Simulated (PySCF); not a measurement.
# C₂H₈FGeN: core binding energies at several levels of theory, part 2 of 3

PySCF 2.14.0. Atoms count from 0. The steps go on from the part before.

### 6 X-ray photoelectron lines: PBE, X2C

What the job is given:

```
{"job": {"kind": "xps", "xc": "PBE"}, "charge": 0, "multiplicity": 1}
N      1.836808     0.761276    -0.489060
Ge     0.996756    -0.861641    -0.292665
C     -0.797367    -0.694845     0.530468
C     -1.408356     0.643169     0.193341
F     -1.304230     0.881606    -1.165975
H      2.127707     1.208890     0.375307
H      1.293940     1.425436    -1.036066
H      0.865818    -1.480829    -1.693345
H      1.897957    -1.734656     0.601908
H     -1.431157    -1.517962     0.163089
H     -0.720642    -0.802933     1.624203
H     -2.477367     0.700073     0.461890
H     -0.876958     1.457947     0.714762
```

With the program's defaults for keys left out, this is: delta-SCF UKS PBE, pcX-2 on the ionised atom, pcseg-1 elsewhere, spin-free X2C.

Standard output:

```text
ground state, core basis on atom 0 (N), 154 functions
  cycle   1  E = -2329.05326528  |g| = 6.84e-01
  cycle   2  E = -2328.78826853  |g| = 1.28e+00
  cycle   3  E = -2329.14733824  |g| = 1.63e-01
  cycle   4  E = -2329.15303744  |g| = 6.89e-02
  cycle   5  E = -2329.15418021  |g| = 1.17e-02
  cycle   6  E = -2329.15421998  |g| = 2.84e-03
  cycle   7  E = -2329.15422272  |g| = 7.39e-04
  cycle   8  E = -2329.15422124  |g| = 3.24e-04
  E(ground) = -2329.15853828 Eh
hole in N 1s of atom 0
  cycle   1  E = -2313.62715313  |g| = 1.88e+00
  cycle   2  E = -2312.69394943  |g| = 2.29e+00
  cycle   3  E = -2314.26702727  |g| = 4.03e-01
  cycle   4  E = -2314.30901257  |g| = 2.00e-01
  cycle   5  E = -2314.32695059  |g| = 6.23e-02
  cycle   6  E = -2314.32871628  |g| = 8.05e-03
  cycle   7  E = -2314.32874673  |g| = 2.84e-03
  cycle   8  E = -2314.32874940  |g| = 8.36e-04
  cycle   9  E = -2314.32875092  |g| = 4.52e-04
  E(ion) = -2314.33307755 Eh   <S^2> = 0.7590   hole on atom = 1.000   binding energy = 403.421 eV
ground state, core basis on atom 2 (C), 154 functions
  cycle   1  E = -2329.14048093  |g| = 7.35e-02
  cycle   2  E = -2329.14026394  |g| = 3.70e-02
  cycle   3  E = -2329.14005618  |g| = 4.75e-02
  cycle   4  E = -2329.14059561  |g| = 5.68e-03
  cycle   5  E = -2329.14060109  |g| = 1.24e-03
  cycle   6  E = -2329.14060203  |g| = 2.26e-04
  E(ground) = -2329.14484831 Eh
hole in C 1s of atom 2
  cycle   1  E = -2317.92905693  |g| = 1.53e+00
  cycle   2  E = -2316.45432233  |g| = 2.30e+00
  cycle   3  E = -2318.35255058  |g| = 5.72e-01
  cycle   4  E = -2318.38471218  |g| = 5.04e-01
  cycle   5  E = -2318.49817584  |g| = 8.77e-02
  cycle   6  E = -2318.50105316  |g| = 4.54e-02
  cycle   7  E = -2318.50175368  |g| = 8.72e-03
  cycle   8  E = -2318.50178574  |g| = 2.55e-03
  cycle   9  E = -2318.50178760  |g| = 5.43e-04
  cycle  10  E = -2318.50178648  |g| = 2.02e-04
  E(ion) = -2318.50599908 Eh   <S^2> = 0.7615   hole on atom = 1.000   binding energy = 289.498 eV
ground state, core basis on atom 3 (C), 154 functions
  cycle   1  E = -2329.14274379  |g| = 7.57e-02
  cycle   2  E = -2329.14251731  |g| = 4.32e-02
  cycle   3  E = -2329.14256598  |g| = 4.13e-02
  cycle   4  E = -2329.14287713  |g| = 6.06e-03
  cycle   5  E = -2329.14288421  |g| = 7.14e-04
  cycle   6  E = -2329.14288583  |g| = 2.12e-04
  E(ground) = -2329.14708147 Eh
hole in C 1s of atom 3
  cycle   1  E = -2317.85960221  |g| = 1.52e+00
  cycle   2  E = -2314.41141529  |g| = 2.77e+00
  cycle   3  E = -2317.88129921  |g| = 1.10e+00
  cycle   4  E = -2318.32187920  |g| = 4.67e-01
  cycle   5  E = -2318.39703920  |g| = 1.62e-01
  cycle   6  E = -2318.40343589  |g| = 8.61e-02
  cycle   7  E = -2318.40612938  |g| = 2.09e-02
  cycle   8  E = -2318.40635702  |g| = 5.12e-03
  cycle   9  E = -2318.40636874  |g| = 1.66e-03
  cycle  10  E = -2318.40637078  |g| = 5.28e-04
  cycle  11  E = -2318.40637109  |g| = 1.50e-04
  E(ion) = -2318.41046392 Eh   <S^2> = 0.7621   hole on atom = 1.000   binding energy = 292.158 eV
ground state, core basis on atom 4 (F), 154 functions
  cycle   1  E = -2329.18982862  |g| = 1.38e-01
  cycle   2  E = -2329.18919102  |g| = 7.53e-02
  cycle   3  E = -2329.18879643  |g| = 9.14e-02
  cycle   4  E = -2329.19003239  |g| = 2.73e-03
  cycle   5  E = -2329.19003601  |g| = 1.43e-03
  cycle   6  E = -2329.19003534  |g| = 2.46e-04
  E(ground) = -2329.19427172 Eh
hole in F 1s of atom 4
  cycle   1  E = -2302.88235780  |g| = 2.61e+00
  cycle   2  E = -2300.84536014  |g| = 2.81e+00
  cycle   3  E = -2302.80705175  |g| = 1.39e+00
  cycle   4  E = -2303.72995842  |g| = 4.15e-01
  cycle   5  E = -2303.75832311  |g| = 2.49e-01
  cycle   6  E = -2303.78475352  |g| = 8.31e-02
  cycle   7  E = -2303.78802553  |g| = 5.42e-03
  cycle   8  E = -2303.78803729  |g| = 2.21e-03
  cycle   9  E = -2303.78803976  |g| = 7.59e-04
  cycle  10  E = -2303.78803963  |g| = 1.86e-04
  E(ion) = -2303.79206163 Eh   <S^2> = 0.7545   hole on atom = 1.000   binding energy = 691.229 eV
```

Wall time 17 s (1 thread of Arm Neoverse V1, shared host); peak memory 0.64 GiB.

The holes in one table. −ε is the ground-state orbital energy:

```
     hole  stands for                 environment  ΔSCF (eV)  −ε (eV)   ⟨S²⟩
N1s on N0          N0  nitrogen bonded to Ge, 2 H     403.42    380.1  0.759
C1s on C2          C2        sp3 CH2 bonded to Ge     289.50    269.2  0.762
C1s on C3          C3         sp3 CH2 bonded to F     292.16    271.2  0.762
F1s on F4          F4   fluorine on an sp3 carbon     691.23    660.2  0.754
```

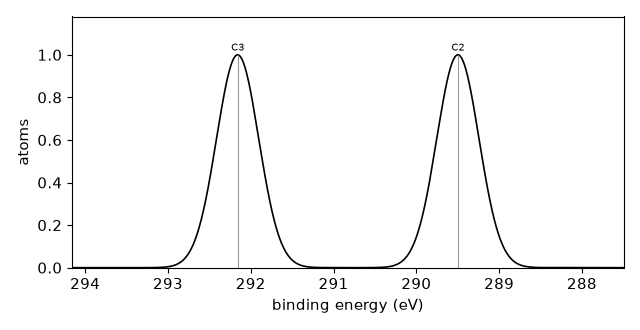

The C1s photoelectron lines, weighted by the number of atoms. Lines are broadened to a width of 0.60 eV (Gaussian).

### 7 X-ray photoelectron lines: HF, X2C

Same as in step 6 but for these lines:

```diff
@@ -1,2 +1,2 @@
-{"job": {"kind": "xps", "xc": "PBE"}, "charge": 0, "multiplicity": 1}
+{"job": {"kind": "xps", "xc": "HF"}, "charge": 0, "multiplicity": 1}
 N      1.836808     0.761276    -0.489060
```

With the program's defaults for keys left out, this is: delta-SCF UKS HF, pcX-2 on the ionised atom, pcseg-1 elsewhere, spin-free X2C.

Standard output:

```text
ground state, core basis on atom 0 (N), 154 functions
  cycle   1  E = -2326.62433956  |g| = 5.65e-01
  cycle   2  E = -2326.69201737  |g| = 3.03e-01
  cycle   3  E = -2326.70901312  |g| = 5.97e-02
  cycle   4  E = -2326.71010695  |g| = 1.28e-02
  cycle   5  E = -2326.71016001  |g| = 2.95e-03
  cycle   6  E = -2326.71016407  |g| = 8.96e-04
  cycle   7  E = -2326.71016458  |g| = 2.54e-04
  E(ground) = -2326.71016458 Eh
hole in N 1s of atom 0
  cycle   1  E = -2311.16884764  |g| = 1.84e+00
  cycle   2  E = -2311.58482058  |g| = 1.02e+00
  cycle   3  E = -2311.86232808  |g| = 1.06e-01
  cycle   4  E = -2311.86635699  |g| = 2.18e-02
  cycle   5  E = -2311.86689153  |g| = 1.25e-02
  cycle   6  E = -2311.86712303  |g| = 5.59e-03
  cycle   7  E = -2311.86717489  |g| = 1.92e-03
  cycle   8  E = -2311.86718038  |g| = 7.28e-04
  cycle   9  E = -2311.86718092  |g| = 2.72e-04
  E(ion) = -2311.86718092 Eh   <S^2> = 0.7778   hole on atom = 1.000   binding energy = 403.898 eV
ground state, core basis on atom 2 (C), 154 functions
  cycle   1  E = -2326.69772413  |g| = 3.51e-02
  cycle   2  E = -2326.69792354  |g| = 1.07e-02
  cycle   3  E = -2326.69794779  |g| = 4.74e-03
  cycle   4  E = -2326.69795353  |g| = 6.07e-04
  cycle   5  E = -2326.69795379  |g| = 1.80e-04
  E(ground) = -2326.69795379 Eh
hole in C 1s of atom 2
  cycle   1  E = -2315.46221742  |g| = 1.50e+00
  cycle   2  E = -2315.80006833  |g| = 8.22e-01
  cycle   3  E = -2316.02555843  |g| = 1.13e-01
  cycle   4  E = -2316.03099324  |g| = 2.88e-02
  cycle   5  E = -2316.03157828  |g| = 1.63e-02
  cycle   6  E = -2316.03201576  |g| = 8.66e-03
  cycle   7  E = -2316.03220946  |g| = 2.79e-03
  cycle   8  E = -2316.03222707  |g| = 9.29e-04
  cycle   9  E = -2316.03222859  |g| = 3.49e-04
  E(ion) = -2316.03222859 Eh   <S^2> = 0.7876   hole on atom = 1.000   binding energy = 290.229 eV
ground state, core basis on atom 3 (C), 154 functions
  cycle   1  E = -2326.69869968  |g| = 3.10e-02
  cycle   2  E = -2326.69882034  |g| = 6.51e-03
  cycle   3  E = -2326.69882991  |g| = 2.59e-03
  cycle   4  E = -2326.69883167  |g| = 5.14e-04
  cycle   5  E = -2326.69883180  |g| = 2.11e-04
  E(ground) = -2326.69883180 Eh
hole in C 1s of atom 3
  cycle   1  E = -2315.37588113  |g| = 1.48e+00
  cycle   2  E = -2315.70963482  |g| = 8.02e-01
  cycle   3  E = -2315.90985193  |g| = 1.49e-01
  cycle   4  E = -2315.91777257  |g| = 4.64e-02
  cycle   5  E = -2315.91882458  |g| = 1.89e-02
  cycle   6  E = -2315.91945250  |g| = 1.19e-02
  cycle   7  E = -2315.91988241  |g| = 5.41e-03
  cycle   8  E = -2315.91996749  |g| = 2.68e-03
  cycle   9  E = -2315.91998459  |g| = 1.53e-03
  cycle  10  E = -2315.91999062  |g| = 7.01e-04
  cycle  11  E = -2315.91999180  |g| = 2.80e-04
  E(ion) = -2315.91999180 Eh   <S^2> = 0.7997   hole on atom = 1.000   binding energy = 293.307 eV
ground state, core basis on atom 4 (F), 154 functions
  cycle   1  E = -2326.74787775  |g| = 3.85e-02
  cycle   2  E = -2326.74796664  |g| = 8.76e-03
  cycle   3  E = -2326.74797643  |g| = 4.75e-03
  cycle   4  E = -2326.74797970  |g| = 5.47e-04
  cycle   5  E = -2326.74797986  |g| = 1.69e-04
  E(ground) = -2326.74797986 Eh
hole in F 1s of atom 4
  cycle   1  E = -2300.44168184  |g| = 2.56e+00
  cycle   2  E = -2301.10999073  |g| = 1.17e+00
  cycle   3  E = -2301.33391302  |g| = 8.32e-02
  cycle   4  E = -2301.33575289  |g| = 1.85e-02
  cycle   5  E = -2301.33597765  |g| = 8.82e-03
  cycle   6  E = -2301.33603411  |g| = 2.62e-03
  cycle   7  E = -2301.33604027  |g| = 7.83e-04
  cycle   8  E = -2301.33604083  |g| = 3.43e-04
  E(ion) = -2301.33604083 Eh   <S^2> = 0.7615   hole on atom = 1.000   binding energy = 691.494 eV
```

It took 20 s on 1 thread of Arm Neoverse V1, shared host; peak memory 0.64 GiB.

Binding energies by hole, beside the orbital energy of the ground state; the difference holds orbital relaxation and, for a density functional, its self-interaction error:

```
     hole  stands for                 environment  ΔSCF (eV)  −ε (eV)   ⟨S²⟩
N1s on N0          N0  nitrogen bonded to Ge, 2 H     403.90    422.9  0.778
C1s on C2          C2        sp3 CH2 bonded to Ge     290.23    305.7  0.788
C1s on C3          C3         sp3 CH2 bonded to F     293.31    308.1  0.800
F1s on F4          F4   fluorine on an sp3 carbon     691.49    715.8  0.761
```

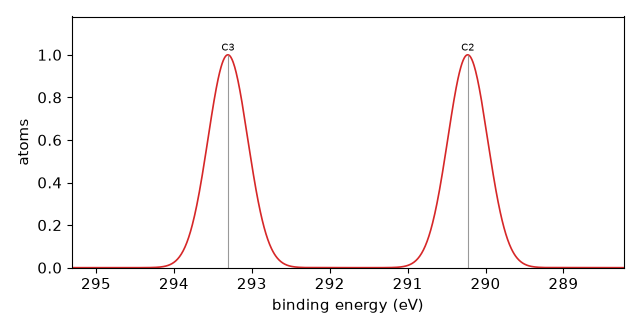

The C1s photoelectron lines, weighted by the number of atoms. Lines are broadened to a width of 0.60 eV (Gaussian).

### 8 Core holes by ΔSCF: SCAN, X2C

Same as in step 7 but for these lines:

```diff
@@ -1,2 +1,2 @@
-{"job": {"kind": "xps", "xc": "HF"}, "charge": 0, "multiplicity": 1}
+{"job": {"kind": "xps", "basis": "pcX-1"}, "charge": 0, "multiplicity": 1}
 N      1.836808     0.761276    -0.489060
```

Method: delta-SCF UKS SCAN, pcX-1 on the ionised atom, pcseg-1 elsewhere, spin-free X2C.

Standard output:

```text
ground state, core basis on atom 0 (N), 133 functions
  cycle   1  E = -2329.49861188  |g| = 6.35e-01
  cycle   2  E = -2329.37108315  |g| = 1.01e+00
  cycle   3  E = -2329.57853846  |g| = 1.22e-01
  cycle   4  E = -2329.58161723  |g| = 4.74e-02
  cycle   5  E = -2329.58221009  |g| = 8.99e-03
  cycle   6  E = -2329.58222408  |g| = 2.64e-03
  cycle   7  E = -2329.58222868  |g| = 1.67e-03
  cycle   8  E = -2329.58223022  |g| = 3.78e-04
  E(ground) = -2329.71603030 Eh
hole in N 1s of atom 0
  cycle   1  E = -2314.02618501  |g| = 1.85e+00
  cycle   2  E = -2313.44799920  |g| = 2.00e+00
  cycle   3  E = -2314.67502958  |g| = 3.77e-01
  cycle   4  E = -2314.71568999  |g| = 1.24e-01
  cycle   5  E = -2314.72306982  |g| = 4.69e-02
  cycle   6  E = -2314.72425743  |g| = 8.70e-03
  cycle   7  E = -2314.72428723  |g| = 4.82e-03
  cycle   8  E = -2314.72429590  |g| = 1.45e-03
  cycle   9  E = -2314.72430025  |g| = 6.06e-04
  cycle  10  E = -2314.72429864  |g| = 1.39e-04
  E(ion) = -2314.85792125 Eh   <S^2> = 0.7651   hole on atom = 1.000   binding energy = 404.310 eV
ground state, core basis on atom 2 (C), 133 functions
  cycle   1  E = -2329.58173539  |g| = 4.44e-02
  cycle   2  E = -2329.58079049  |g| = 7.47e-02
  cycle   3  E = -2329.58214896  |g| = 5.97e-03
  cycle   4  E = -2329.58215392  |g| = 4.25e-03
  cycle   5  E = -2329.58215958  |g| = 4.91e-04
  E(ground) = -2329.71784398 Eh
hole in C 1s of atom 2
  cycle   1  E = -2318.33611757  |g| = 1.51e+00
  cycle   2  E = -2317.36036694  |g| = 1.98e+00
  cycle   3  E = -2318.79974060  |g| = 5.00e-01
  cycle   4  E = -2318.84894822  |g| = 3.69e-01
  cycle   5  E = -2318.91020120  |g| = 6.42e-02
  cycle   6  E = -2318.91188339  |g| = 2.69e-02
  cycle   7  E = -2318.91214787  |g| = 6.55e-03
  cycle   8  E = -2318.91216637  |g| = 2.66e-03
  cycle   9  E = -2318.91217211  |g| = 9.78e-04
  cycle  10  E = -2318.91217280  |g| = 4.54e-04
  E(ion) = -2319.04728222 Eh   <S^2> = 0.7690   hole on atom = 1.000   binding energy = 290.361 eV
ground state, core basis on atom 3 (C), 133 functions
  cycle   1  E = -2329.58111430  |g| = 4.49e-02
  cycle   2  E = -2329.58069157  |g| = 5.94e-02
  cycle   3  E = -2329.58155555  |g| = 5.21e-03
  cycle   4  E = -2329.58155912  |g| = 4.75e-03
  cycle   5  E = -2329.58156194  |g| = 6.88e-04
  cycle   6  E = -2329.58156123  |g| = 1.97e-04
  E(ground) = -2329.71666201 Eh
hole in C 1s of atom 3
  cycle   1  E = -2318.25979505  |g| = 1.50e+00
  cycle   2  E = -2315.26253211  |g| = 2.53e+00
  cycle   3  E = -2318.32619205  |g| = 1.05e+00
  cycle   4  E = -2318.73951314  |g| = 4.10e-01
  cycle   5  E = -2318.79994216  |g| = 1.54e-01
  cycle   6  E = -2318.80582267  |g| = 7.59e-02
  cycle   7  E = -2318.80806733  |g| = 1.86e-02
  cycle   8  E = -2318.80824774  |g| = 6.14e-03
  cycle   9  E = -2318.80826945  |g| = 2.33e-03
  cycle  10  E = -2318.80827443  |g| = 1.32e-03
  cycle  11  E = -2318.80827488  |g| = 4.85e-04
  E(ion) = -2318.94390547 Eh   <S^2> = 0.7716   hole on atom = 1.000   binding energy = 293.142 eV
ground state, core basis on atom 4 (F), 133 functions
  cycle   1  E = -2329.57825459  |g| = 4.69e-02
  cycle   2  E = -2329.57804859  |g| = 4.60e-02
  cycle   3  E = -2329.57856575  |g| = 1.08e-02
  cycle   4  E = -2329.57858272  |g| = 6.17e-03
  cycle   5  E = -2329.57858763  |g| = 5.69e-04
  cycle   6  E = -2329.57858969  |g| = 1.87e-04
  E(ground) = -2329.71628721 Eh
hole in F 1s of atom 4
  cycle   1  E = -2303.25181609  |g| = 2.57e+00
  cycle   2  E = -2301.54351633  |g| = 2.54e+00
  cycle   3  E = -2303.28990825  |g| = 1.27e+00
  cycle   4  E = -2304.08574587  |g| = 3.34e-01
  cycle   5  E = -2304.10494016  |g| = 1.98e-01
  cycle   6  E = -2304.12274256  |g| = 6.26e-02
  cycle   7  E = -2304.12464407  |g| = 4.92e-03
  cycle   8  E = -2304.12465650  |g| = 1.54e-03
  cycle   9  E = -2304.12465818  |g| = 5.43e-04
  cycle  10  E = -2304.12465799  |g| = 1.43e-04
  E(ion) = -2304.26780533 Eh   <S^2> = 0.7565   hole on atom = 1.000   binding energy = 692.488 eV
```

Run time: 22 s. Hardware: 1 thread of Arm Neoverse V1, shared host; peak memory 0.64 GiB.

The holes in one table. −ε is the ground-state orbital energy:

```
     hole  stands for                 environment  ΔSCF (eV)  −ε (eV)   ⟨S²⟩
N1s on N0          N0  nitrogen bonded to Ge, 2 H     404.31    385.1  0.765
C1s on C2          C2        sp3 CH2 bonded to Ge     290.36    273.7  0.769
C1s on C3          C3         sp3 CH2 bonded to F     293.14    275.7  0.772
F1s on F4          F4   fluorine on an sp3 carbon     692.49    665.9  0.757
```

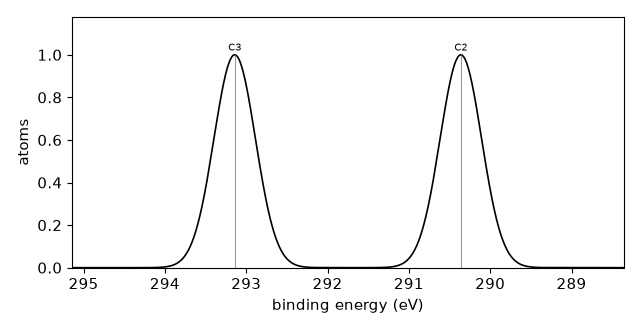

The C1s photoelectron lines, weighted by the number of atoms. Lines are broadened to a width of 0.60 eV (Gaussian).

### 9 Core holes by ΔSCF: SCAN, X2C

Same as in step 8 but for these lines:

```diff
@@ -1,2 +1,2 @@
-{"job": {"kind": "xps", "basis": "pcX-1"}, "charge": 0, "multiplicity": 1}
+{"job": {"kind": "xps", "basis": "def2-TZVP"}, "charge": 0, "multiplicity": 1}
 N      1.836808     0.761276    -0.489060
```

Method: delta-SCF UKS SCAN, def2-TZVP on the ionised atom, pcseg-1 elsewhere, spin-free X2C.

Standard output:

```text
ground state, core basis on atom 0 (N), 140 functions
  cycle   1  E = -2329.52471930  |g| = 6.55e-01
  cycle   2  E = -2329.37318016  |g| = 1.07e+00
  cycle   3  E = -2329.61031005  |g| = 1.31e-01
  cycle   4  E = -2329.61410623  |g| = 4.69e-02
  cycle   5  E = -2329.61468279  |g| = 9.04e-03
  cycle   6  E = -2329.61470080  |g| = 2.52e-03
  cycle   7  E = -2329.61470280  |g| = 1.53e-03
  cycle   8  E = -2329.61470110  |g| = 3.91e-04
  E(ground) = -2329.74918215 Eh
hole in N 1s of atom 0
  cycle   1  E = -2314.05272419  |g| = 1.80e+00
  cycle   2  E = -2313.51894998  |g| = 1.82e+00
  cycle   3  E = -2314.66573251  |g| = 4.30e-01
  cycle   4  E = -2314.72802612  |g| = 1.25e-01
  cycle   5  E = -2314.73565853  |g| = 4.41e-02
  cycle   6  E = -2314.73670505  |g| = 7.01e-03
  cycle   7  E = -2314.73672792  |g| = 4.67e-03
  cycle   8  E = -2314.73673311  |g| = 1.62e-03
  cycle   9  E = -2314.73673547  |g| = 5.08e-04
  cycle  10  E = -2314.73673388  |g| = 1.80e-04
  E(ion) = -2314.87045218 Eh   <S^2> = 0.7644   hole on atom = 1.000   binding energy = 404.871 eV
ground state, core basis on atom 2 (C), 140 functions
  cycle   1  E = -2329.60204728  |g| = 2.04e-02
  cycle   2  E = -2329.60204397  |g| = 2.04e-02
  cycle   3  E = -2329.60213836  |g| = 6.99e-03
  cycle   4  E = -2329.60214932  |g| = 1.84e-03
  cycle   5  E = -2329.60215028  |g| = 5.21e-04
  cycle   6  E = -2329.60215088  |g| = 1.84e-04
  E(ground) = -2329.73824375 Eh
hole in C 1s of atom 2
  cycle   1  E = -2318.35418679  |g| = 1.48e+00
  cycle   2  E = -2317.41612033  |g| = 1.84e+00
  cycle   3  E = -2318.77981421  |g| = 5.41e-01
  cycle   4  E = -2318.86042490  |g| = 3.50e-01
  cycle   5  E = -2318.91438146  |g| = 6.20e-02
  cycle   6  E = -2318.91602123  |g| = 2.56e-02
  cycle   7  E = -2318.91627149  |g| = 6.55e-03
  cycle   8  E = -2318.91628897  |g| = 2.68e-03
  cycle   9  E = -2318.91629398  |g| = 9.90e-04
  cycle  10  E = -2318.91629462  |g| = 4.58e-04
  E(ion) = -2319.05152974 Eh   <S^2> = 0.7677   hole on atom = 1.000   binding energy = 290.800 eV
ground state, core basis on atom 3 (C), 140 functions
  cycle   1  E = -2329.60421930  |g| = 2.21e-02
  cycle   2  E = -2329.60412389  |g| = 3.05e-02
  cycle   3  E = -2329.60431172  |g| = 5.31e-03
  cycle   4  E = -2329.60431634  |g| = 2.43e-03
  cycle   5  E = -2329.60431899  |g| = 3.81e-04
  E(ground) = -2329.73983113 Eh
hole in C 1s of atom 3
  cycle   1  E = -2318.28265515  |g| = 1.46e+00
  cycle   2  E = -2315.32137199  |g| = 2.38e+00
  cycle   3  E = -2318.29388197  |g| = 1.09e+00
  cycle   4  E = -2318.73377855  |g| = 4.40e-01
  cycle   5  E = -2318.80721287  |g| = 1.74e-01
  cycle   6  E = -2318.81422547  |g| = 9.65e-02
  cycle   7  E = -2318.81806799  |g| = 2.11e-02
  cycle   8  E = -2318.81830380  |g| = 6.60e-03
  cycle   9  E = -2318.81832857  |g| = 2.46e-03
  cycle  10  E = -2318.81833333  |g| = 1.40e-03
  cycle  11  E = -2318.81833449  |g| = 5.34e-04
  cycle  12  E = -2318.81833610  |g| = 1.35e-04
  E(ion) = -2318.95399216 Eh   <S^2> = 0.7706   hole on atom = 1.000   binding energy = 293.498 eV
ground state, core basis on atom 4 (F), 140 functions
  cycle   1  E = -2329.63992821  |g| = 5.65e-02
  cycle   2  E = -2329.63934454  |g| = 7.99e-02
  cycle   3  E = -2329.64024215  |g| = 1.24e-02
  cycle   4  E = -2329.64025969  |g| = 4.50e-03
  cycle   5  E = -2329.64026564  |g| = 4.40e-04
  E(ground) = -2329.77768807 Eh
hole in F 1s of atom 4
  cycle   1  E = -2303.29996769  |g| = 2.46e+00
  cycle   2  E = -2301.60819648  |g| = 2.33e+00
  cycle   3  E = -2303.26394240  |g| = 1.32e+00
  cycle   4  E = -2304.12144008  |g| = 3.40e-01
  cycle   5  E = -2304.14221209  |g| = 2.05e-01
  cycle   6  E = -2304.16125116  |g| = 6.82e-02
  cycle   7  E = -2304.16351157  |g| = 6.38e-03
  cycle   8  E = -2304.16353235  |g| = 1.94e-03
  cycle   9  E = -2304.16353530  |g| = 7.38e-04
  cycle  10  E = -2304.16353589  |g| = 2.57e-04
  E(ion) = -2304.30693209 Eh   <S^2> = 0.7563   hole on atom = 1.000   binding energy = 693.095 eV
```

Wall time 25 s (1 thread of Arm Neoverse V1, shared host); peak memory 0.64 GiB.

Binding energies by hole, beside the orbital energy of the ground state; the difference holds orbital relaxation and, for a density functional, its self-interaction error:

```
     hole  stands for                 environment  ΔSCF (eV)  −ε (eV)   ⟨S²⟩
N1s on N0          N0  nitrogen bonded to Ge, 2 H     404.87    385.3  0.764
C1s on C2          C2        sp3 CH2 bonded to Ge     290.80    273.7  0.768
C1s on C3          C3         sp3 CH2 bonded to F     293.50    275.7  0.771
F1s on F4          F4   fluorine on an sp3 carbon     693.09    666.4  0.756
```

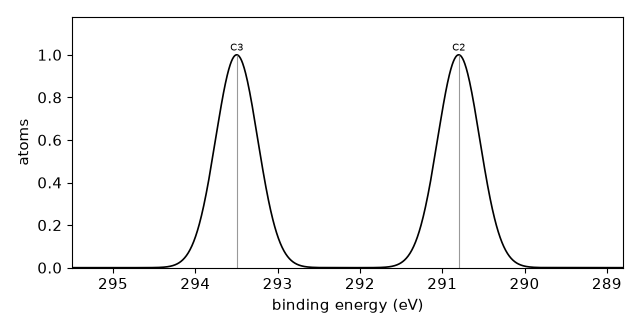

The C1s photoelectron lines, weighted by the number of atoms. Lines are broadened to a width of 0.60 eV (Gaussian).

[end of part 2 of 3]
